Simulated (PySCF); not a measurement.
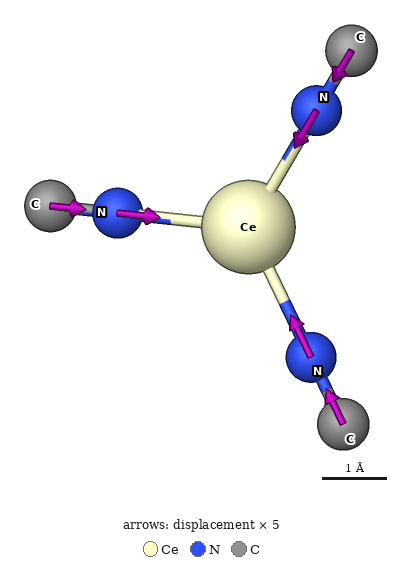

This is a relaxation of CeC₃N₃ (charge +1). The starting structure is drawn; purple arrows show the displacements, magnified 5 times. The two geometries are superimposed by the best rigid fit.

A ball-and-stick model, seen at a tilt.

Computed with PySCF 2.14.0, RKS PBE0, Ce lcecp-2-SVP with ECP46, N def2-SVP, C def2-SVP; non-relativistic Hamiltonian with scalar-relativistic core potentials; density fitting. Set-up: symmetry kept (D3h).

What did the optimiser do to the structure, and how much energy did it gain?

The largest moves after the best rigid fit, 0.15 Å, are those of N atoms. Largest moves by element: N 0.15 Å, C 0.13 Å. Ce stays in place. Among the contacts that change: Ce–N 2.295 → 2.142 Å, C–Ce 3.475 → 3.346 Å, C–N 1.180 → 1.204 Å. Over 4 geometry steps the energy falls by 0.747 eV. The largest force component goes from 5 to 0.0027 eV/Å.

The PySCF run behind this (7 atoms in its input) needed 23 s of wall time on 2 threads of Arm Neoverse V1. The host was shared with other jobs.
